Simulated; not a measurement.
# NH₃ on Ti(0001), face by face

A Ti(0001) slab of 4 atomic planes with 0.25 of a monolayer of NH₃ on its upper face alone (a = 2.940 Å in the plane for the 1 × 1 cell; the run's own cell, to which the k-points belong, is 2 × 2). Each panel weighs the states by their share in the outer region on that side and the vacuum beyond, unfolded onto the zone of the 1 × 1 surface cell. Computed with PBE (a plane-wave cutoff of 420 eV and 6 × 6 × 1 k-points). Zero is the Fermi level.

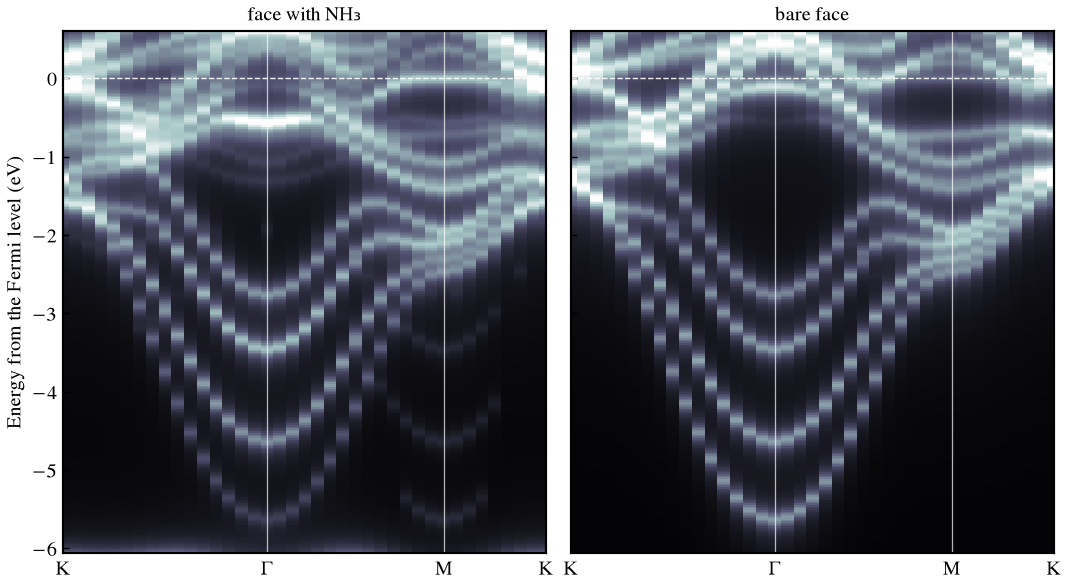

Some levels keep to one side. These, for example, have over 60 % of the weight in the outer layers of one face and under 10 % in those of the other:

```
      held by  point  energy (eV)  share there (%)  share at the other face (%)
face with NH₃      K        −0.12               96                            3
face with NH₃      Γ        −0.57               88                            5
    bare face      K         0.09               99                            0
    bare face      K         0.27               89                            0
```

The region with NH₃ holds one atomic plane of Ti and that of the other face two, so Ti's own bands carry less weight in the former. For comparison, half of the levels shown have more than 23 % of their weight in the outer layers with NH₃ and more than 46 % in those of the other face. In so thin a slab bulk bands appear as separate lines too, which reach both faces. For this picture levels are drawn 160 meV wide (full width at half height); bright means much weight. Each panel has its own colour scale. Spin–orbit coupling is left out.

Cost of the run (SCF, states at listed k-points and DOS, PBE, Ti16H3N, 20 atoms, k-mesh 6×6×1, cutoff 420 eV): 2.2 min of wall time on 8 threads of Arm Neoverse V1, shared host.
